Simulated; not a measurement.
# I(V) of Pt(100) / 4.5 Å / 3 layers Fe(100) / 4.5 Å / Pt(100), part 2 of 2

How does Pt(100) / 4.5 Å / 3 layers Fe(100) / 4.5 Å / Pt(100) conduct as the bias rises, and where does the voltage fall?

unnamed code; plane-wave DFT, PBE, PAW files, collinear spin; density and current solved under bias between two reservoirs (Landauer), atoms on ideal sites.

So far: The starting structure; With a voltage probe of 100 meV.

## 2. With a voltage probe of 100 meV (continued)

Table of Hartree potential energy less that at 0 V, planar mean, 0.5 V by z:

| z (Å) | Hartree potential energy less that at 0 V, planar mean, 0.5 V (eV) |
| --- | --- |
| 0 | -4.0e-4 |
| 10 | 0.248 |
| 20 | 0.242 |
| 30 | 0.240 |
| 40 | -0.104 |
| 50 | -0.247 |
| 60 | -0.251 |
| 70 | -0.142 |

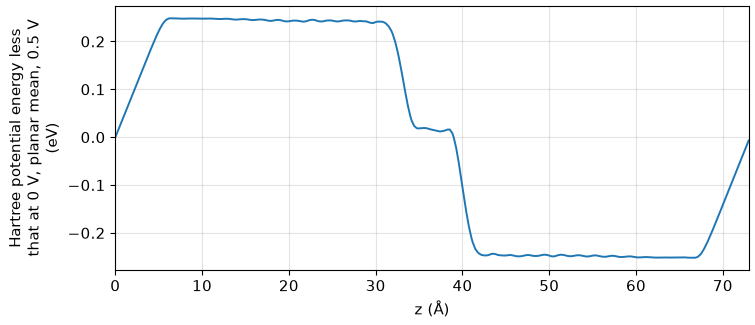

Hartree potential energy less that at 0 V, planar mean, 0.5 V, plotted against z.

The biased cycles converged, and the potential of a lead differs from one period to the next by at most 36 meV, within some hundredths of an eV as wanted.

By hand: at 0.5 V the transmission averages 0.0232 per spin between −V/2 and V/2, so I ≈ G0 T V = 7.748×10⁻⁵ S × 0.0232 × 0.5 V = 9.0e-7 A, against 2.9e-6 A from the program's sum. The listed transmission is the coherent part alone; the rest of the current passes by way of the voltage probe.

## 3. Coherent transport alone

The probe is taken away, which leaves coherent transport: elastic scattering and the film's resonances stay, the loss of phase and energy in the film goes, and states bound in the film are filled by rule, by the side they lie on.

Contents of input.yaml:

```yaml
crystal:
  lattice:
    - [2.7731313745, 0.0, 0.0]
    - [0.0, 2.7731313745, 0.0]
    - [0.0, 0.0, 73.1243739854]
  atoms:
    - { symbol: Pt, position: [0.0, 0.0, 0.0957273152] }
    - { symbol: Pt, position: [0.5, 0.5, 0.1225432713] }
    - { symbol: Pt, position: [0.0, 0.0, 0.1493592274] }
    - { symbol: Pt, position: [0.5, 0.5, 0.1761751834] }
    - { symbol: Pt, position: [0.0, 0.0, 0.2029911395] }
    - { symbol: Pt, position: [0.5, 0.5, 0.2298070956] }
    - { symbol: Pt, position: [0.0, 0.0, 0.2566230516] }
    - { symbol: Pt, position: [0.5, 0.5, 0.2834390077] }
    - { symbol: Pt, position: [0.0, 0.0, 0.3102549637] }
    - { symbol: Pt, position: [0.5, 0.5, 0.3370709198] }
    - { symbol: Pt, position: [0.0, 0.0, 0.3638868759] }
    - { symbol: Pt, position: [0.5, 0.5, 0.3907028319] }
    - { symbol: Pt, position: [0.0, 0.0, 0.417518788] }
    - { symbol: Fe, position: [0.5, 0.5, 0.4790577764], spin: 3.0 }
    - { symbol: Fe, position: [0.0, 0.0, 0.5], spin: 3.0 }
    - { symbol: Fe, position: [0.5, 0.5, 0.5209422236], spin: 3.0 }
    - { symbol: Pt, position: [0.0, 0.0, 0.582481212] }
    - { symbol: Pt, position: [0.5, 0.5, 0.6092971681] }
    - { symbol: Pt, position: [0.0, 0.0, 0.6361131241] }
    - { symbol: Pt, position: [0.5, 0.5, 0.6629290802] }
    - { symbol: Pt, position: [0.0, 0.0, 0.6897450363] }
    - { symbol: Pt, position: [0.5, 0.5, 0.7165609923] }
    - { symbol: Pt, position: [0.0, 0.0, 0.7433769484] }
    - { symbol: Pt, position: [0.5, 0.5, 0.7701929044] }
    - { symbol: Pt, position: [0.0, 0.0, 0.7970088605] }
    - { symbol: Pt, position: [0.5, 0.5, 0.8238248166] }
    - { symbol: Pt, position: [0.0, 0.0, 0.8506407726] }
    - { symbol: Pt, position: [0.5, 0.5, 0.8774567287] }
    - { symbol: Pt, position: [0.0, 0.0, 0.9042726848] }
magnetization:
  spin_polarized: true
kpoints:
  mp_grid: { grid: [7, 7, 1] }
hamiltonian:
  xc: pbe
scf:
  occupations: { method: fermi_dirac, width: 0.1 }
  max_iter: 80
output:
  current_voltage:
    leads: [[5, 7], [21, 23]]
    bias: [0.5]
    kmesh: [14, 14]
    de: 0.036
    electrode_ends: [12, 16]
  write_potential: true
  write_density: true
  volumetric_format: npy
```

Launch:

```
$ dft run input.yaml --threads 4 --pin off --max-ram 15360MiB --backend cpu --events-out ev --progress --plain --runs-dir out
```

Numbers of over 12 decimals in the logs are rounded to 6 here.

The program printed:

```text
[...]
Crystal: 29 atoms, lattice volume = 562.345 Å³
Basis set: ecut = 420 eV, 11209 PW (Γ)
Bands: 315, of which v1, the nominal top of the filled ones, is band 258 counted from 1 (257 counted from 0)
Symmetry: 16 space group operations
[...]
k-points: 10 of 49
[...]
Starting moments: Σ|m| = 9 μB on 3 of 29 sites
[...]
SCF iter   1: F=—  HF=-339042.358660 eV  |F-HF|=—  |Δ(HF+E_count)|=         —  Δρ=5.19e-2 (↑4.33e-2 ↓5.19e-2)  dr2=1.10e3  dr2_m=1.14e0  M=6.703 μB ∫|m|=6.835 μB  β_m=0.30  ethr=3.10e-3  ⟨swp⟩=6.4  Hψ=24332  notcnv=0  defer=144
[...]
SCF iter  16: F=-339034.437838 eV  HF=-339034.437838 eV  |F-HF|=2.11e-8  |Δ(HF+E_count)|=  4.66e-10  Δρ=6.79e-7 (↑3.73e-7 ↓6.79e-7)  dr2=2.16e-8  dr2_m=6.90e-10  M=8.684 μB ∫|m|=8.990 μB  ethr=1.52e-11  ⟨swp⟩=11.1  Hψ=25594  notcnv=0
SCF 1 converged in 16 iterations: F = -339034.437838 eV  dr2 = 2.16e-8
[...]
bias +0 V, iteration  1: dr2 2.61e-1 eV, mean Fermi level 16.1971 eV
bias +0 V, iteration  2: dr2 1.14e-1 eV, mean Fermi level 16.1956 eV
bias +0 V, iteration  3: dr2 2.35e-2 eV, mean Fermi level 16.1999 eV
bias +0 V, iteration  4: dr2 4.05e-3 eV, mean Fermi level 16.1996 eV
bias +0 V, iteration  5: dr2 9.32e-4 eV, mean Fermi level 16.1982 eV
bias +0 V, iteration  6: dr2 7.51e-5 eV, mean Fermi level 16.1982 eV
bias +0 V, iteration  7: dr2 1.12e-4 eV, mean Fermi level 16.1982 eV
bias +0 V, iteration  8: dr2 2.36e-4 eV, mean Fermi level 16.1980 eV
bias +0 V, iteration  9: dr2 5.78e-5 eV, mean Fermi level 16.1981 eV
bias +0 V, iteration 10: dr2 1.10e-6 eV, mean Fermi level 16.1983 eV
bias +0 V, iteration 11: dr2 8.63e-7 eV, mean Fermi level 16.1982 eV
bias +0 V, iteration 12: dr2 2.66e-7 eV, mean Fermi level 16.1982 eV
bias +0 V, iteration 13: dr2 1.21e-8 eV, mean Fermi level 16.1982 eV
bias +0.5 V, iteration  1: dr2 2.95e3 eV, mean Fermi level 16.2279 eV
bias +0.5 V, iteration  2: dr2 2.46e2 eV, mean Fermi level 16.1974 eV
bias +0.5 V, iteration  3: dr2 1.41e0 eV, mean Fermi level 16.1912 eV
bias +0.5 V, iteration  4: dr2 3.03e-1 eV, mean Fermi level 16.1937 eV
bias +0.5 V, iteration  5: dr2 3.60e-2 eV, mean Fermi level 16.1934 eV
bias +0.5 V, iteration  6: dr2 1.06e-2 eV, mean Fermi level 16.1938 eV
bias +0.5 V, iteration  7: dr2 5.61e-3 eV, mean Fermi level 16.1931 eV
bias +0.5 V, iteration  8: dr2 1.79e-4 eV, mean Fermi level 16.1932 eV
bias +0.5 V, iteration  9: dr2 2.60e-4 eV, mean Fermi level 16.1931 eV
bias +0.5 V, iteration 10: dr2 1.99e-5 eV, mean Fermi level 16.1931 eV
bias +0.5 V, iteration 11: dr2 3.20e-6 eV, mean Fermi level 16.1931 eV
bias +0.5 V, iteration 12: dr2 1.61e-6 eV, mean Fermi level 16.1931 eV
bias +0.5 V, iteration 13: dr2 3.80e-7 eV, mean Fermi level 16.1931 eV
bias +0.5 V, iteration 14: dr2 2.26e-7 eV, mean Fermi level 16.1931 eV
bias +0.5 V, iteration 15: dr2 3.28e-7 eV, mean Fermi level 16.1931 eV
bias +0.5 V, iteration 16: dr2 4.64e-8 eV, mean Fermi level 16.1931 eV
transmission: 385 of 3816 steps passed
transmission: 764 of 3816 steps passed
[...]
transmission: 3816 of 3816 steps passed
[...]
SCF converged after 16 iterations
Magnetization: 8.6838 μB (262.3419 up, 253.6581 down)
Absolute magnetization: 8.9902 μB (∫|ρ↑−ρ↓|, with the PAW one-centre terms)
[...]
Per-site moments (μB) at R_I (Å): [(-4.200000462361094e-5, 1.143917), (-6.942278305087214e-5, 1.143917), (1.4434468674832339e-6, 1.143917), (8.308331917435561e-5, 1.143917), (5.142198986846305e-5, 1.143917), (0.000166515, 1.143917), (0.000165148, 1.143917), (0.000137148, 1.143917), (0.000281248, 1.143917), (0.000174213, 1.143917), (0.000771936, 1.143917), (0.00320894, 1.143917), (0.00620901, 1.143917), (2.976030, 1.0 [...]
Free energy (F): -339034.437838 eV
[...]
Internal energy: -339032.853652 eV  (E = F + TS)
E sigma→0 (E₀):  -339033.645745 eV
Entropy (-TS):   -1.584185 eV (-54.627 meV/atom)
Fermi energy:    16.192548 eV
[...]
--- Band table (eV; the first three rows and the last of 20) ---
  k-point 0 ↑: bands = [... 254 lower, 15.4504, 15.6248, 15.6248, 15.7108, 15.7423, 15.7423, 15.7423, 15.7423, ... 53 higher]
  k-point 1 ↑: bands = [... 254 lower, 15.1901, 15.3994, 15.4502, 15.4577, 15.4657, 15.4657, 15.4976, 15.4976, ... 53 higher]
  k-point 2 ↑: bands = [... 254 lower, 15.3025, 15.3793, 15.4191, 15.4191, 15.5983, 15.7100, 15.7100, 15.7891, ... 53 higher]
  k-point 9 ↓: bands = [... 254 lower, 17.1479, 17.1609, 17.2042, 17.4932, 17.6047, 17.6992, 18.0037, 18.0063, ... 53 higher]
--- Current–voltage curve ---
[...]
electrodes : end at 30.53 and 42.59 Å
  density    : 327 bands, filled at a thermal energy of 1.000e-1 eV; current at 300 K
[...]
At 0 V the conductance is 5.0820e-6 S, 6.6084e13 S/m².
  At 0.5 V, more electrons lie in bound states, which couple to no lead and are filled by their side, than have moved since 0 V: before a thin film that holds them the field can be low. See output.current_voltage.electrode_ends.
```

Wall time 27 min (4 threads of Arm Neoverse V2, shared host); peak memory 6.3 GiB.

This step gave:

- conductance at 0 V: 6.61e13 S/m²
- conductance at 0 V per cell: 0.06559 G₀
- current at 0.5 V: 2.59e-6 A
- voltage drop at 0.5 V: 0.4920 V
- I/V at the lowest positive bias, per cell: 0.06691 G₀

Cell area 7.690 Å². Table of current through one cell by bias:

| bias (V) | I (μA) | current ampere up (μA) | current_ampere down (μA) |
| --- | --- | --- | --- |
| 0.000 | 0 | 0 | 0 |
| 0.500 | 2.59 | 1.10 | 1.50 |

Curves for up to five of the biases; the window between the two Fermi levels is ±V/2. Table of transmission per spin, zone mean, spin up by energy, zero at the mean Fermi level; read off at these points:

| energy (eV) | 0 V | 0.5 V |
| --- | --- | --- |
| -0.540 | - | 0.0700 |
| -0.468 | - | 0.0562 |
| -0.360 | - | 0.0272 |
| -0.288 | 0.0872 | 0.0346 |
| -0.216 | 0.115 | 0.103 |
| -0.108 | 0.0438 | 0.0550 |
| -0.036 | 0.0402 | 0.0460 |
| 0.000 | 0.0408 | 0.0404 |
| 0.036 | 0.0427 | 0.0370 |
| 0.108 | 0.0484 | 0.0372 |
| 0.216 | 0.0781 | 0.0580 |
| 0.288 | 0.161 | 0.115 |
| 0.360 | - | 0.0916 |
| 0.468 | - | 0.0822 |
| 0.540 | - | 0.0866 |

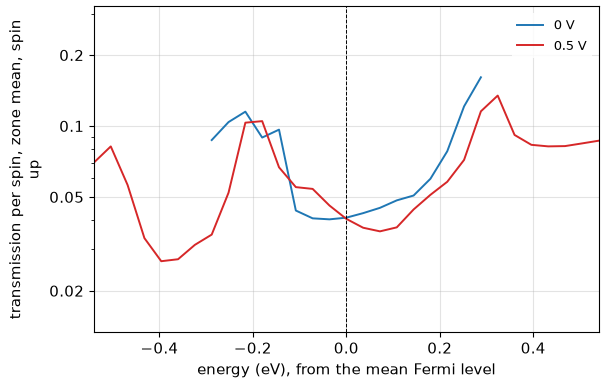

Transmission per spin, zone mean, spin up, plotted against energy.

Curves for up to five of the biases; the window between the two Fermi levels is ±V/2. Transmission per spin, zone mean, spin down against energy, zero at the mean Fermi level; read off at these points:

| energy (eV) | 0 V | 0.5 V |
| --- | --- | --- |
| -0.540 | - | 0.0525 |
| -0.468 | - | 0.0350 |
| -0.396 | - | 0.0768 |
| -0.360 | - | 0.0752 |
| -0.288 | 0.0557 | 0.0235 |
| -0.252 | 0.118 | 0.0667 |
| -0.216 | 0.0623 | 0.0507 |
| -0.144 | 0.0836 | 0.0774 |
| -0.108 | 0.127 | 0.0807 |
| -0.036 | 0.0969 | 0.102 |
| 0.000 | 0.0778 | 0.0879 |
| 0.036 | 0.106 | 0.0721 |
| 0.108 | 0.0543 | 0.0668 |
| 0.144 | 0.108 | 0.0490 |
| 0.216 | 0.0840 | 0.0999 |
| 0.288 | 0.0758 | 0.0845 |
| 0.360 | - | 0.0772 |
| 0.396 | - | 0.0715 |
| 0.468 | - | 0.0715 |
| 0.540 | - | 0.100 |

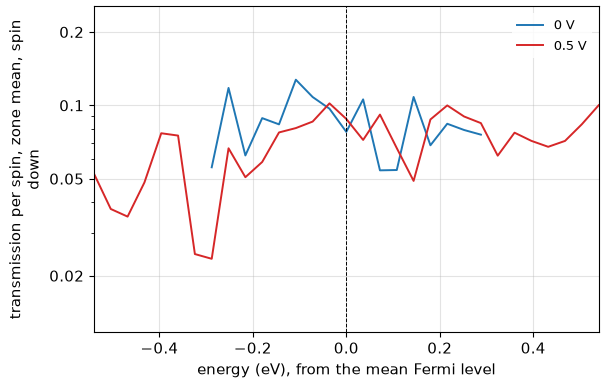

Transmission per spin, zone mean, spin down against energy.

Open channels of the leads at 0 V, zone mean against energy, zero at the Fermi level:

| energy (eV) | channels left up | channels_left down | channels right up | channels_right down |
| --- | --- | --- | --- | --- |
| -0.288 | 2.39 | 2.39 | 2.39 | 2.39 |
| -0.252 | 2.53 | 2.53 | 2.53 | 2.53 |
| -0.216 | 2.45 | 2.45 | 2.45 | 2.45 |
| -0.180 | 2.51 | 2.51 | 2.51 | 2.51 |
| -0.144 | 2.51 | 2.51 | 2.51 | 2.51 |
| -0.108 | 2.27 | 2.27 | 2.27 | 2.27 |
| -0.072 | 2.12 | 2.12 | 2.12 | 2.12 |
| -0.036 | 1.95 | 1.95 | 1.95 | 1.95 |
| 0.000 | 1.99 | 1.99 | 1.99 | 1.99 |
| 0.036 | 1.80 | 1.80 | 1.80 | 1.80 |
| 0.072 | 1.54 | 1.54 | 1.54 | 1.54 |
| 0.108 | 1.31 | 1.31 | 1.31 | 1.31 |
| 0.144 | 1.33 | 1.33 | 1.33 | 1.33 |
| 0.180 | 1.23 | 1.23 | 1.23 | 1.23 |
| 0.216 | 1.21 | 1.23 | 1.21 | 1.23 |
| 0.252 | 1.15 | 1.15 | 1.15 | 1.15 |
| 0.288 | 1.17 | 1.17 | 1.17 | 1.17 |

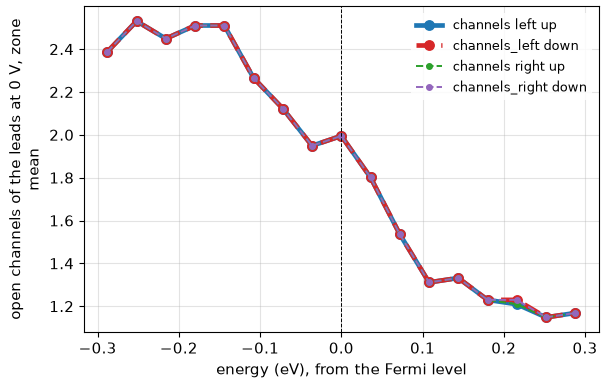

Open channels of the leads at 0 V, zone mean against energy.

The Hartree potential energy less that at 0 V, planar mean, 0.5 V by z:

| z (Å) | Hartree potential energy less that at 0 V, planar mean, 0.5 V (eV) |
| --- | --- |
| 0 | -0.00349 |
| 5 | 0.218 |
| 10 | 0.244 |
| 15 | 0.244 |
| 20 | 0.240 |
| 25 | 0.241 |
| 30 | 0.238 |
| 35 | 0.0719 |
| 40 | -0.101 |
| 45 | -0.251 |
| 50 | -0.251 |
| 55 | -0.251 |
| 60 | -0.254 |
| 65 | -0.254 |
| 70 | -0.145 |

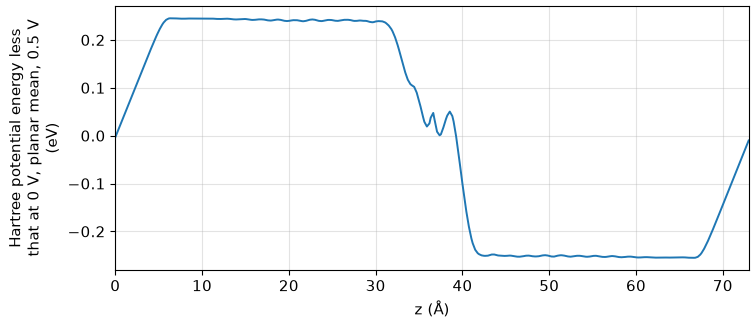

Hartree potential energy less that at 0 V, planar mean, 0.5 V, plotted against z.

The conductance at 0 V is 6.6e13 S/m², 5.4 % under the 7.0e13 S/m² of the last finished run.

## 4. Outcome

| Quantity | Value |
| --- | --- |
| conductance at 0 V, with the probe | 7.0e13 S/m² |
| current density at 0.5 V, with the probe | 3.76e13 A/m² |
| voltage drop at 0.5 V, with the probe | 0.490 V |

In words: With the voltage probe the junction passes 3.8e13 A/m² at 0.5 V and has a conductance of 7.0e13 S/m² at 0 V. With 0.069 G0 per surface cell the junction lies between tunnelling and contact. 98.1 % of the bias falls between the cuts in the two leads at 0.5 V, the rest at the reservoirs. On every other k-point the current with the probe differs by up to 7.5 % (at 0.5 V), a sign, though no proof, that the mesh serves. On every other k-point the current without the probe differs by up to 0.49 % (at 0.5 V), a sign, though no proof, that the mesh serves. With the voltage probe the current at 0.5 V is 1.11 times that of coherent transport alone; a probe lets electrons enter the film and leave at another wavevector and energy, and it also changes the film's filling under bias. Spin-orbit coupling is left out, which matters for Pt. One magnetic start was tried, and the two spins conduct in parallel without mixing. Fe(100) is compressed by 3.3 % in plane to fit Pt(100), at its own atomic volume.

[Logs are printed without paths, hosts, clocks, repeated set-up lines and the standing remarks that a program may print on its own settings, such as how far it seeks lower states.]

[Hosts, paths, dates, database ids (printed as entryN), source tags and the programs' standing remarks are cut or masked in the printed files.]
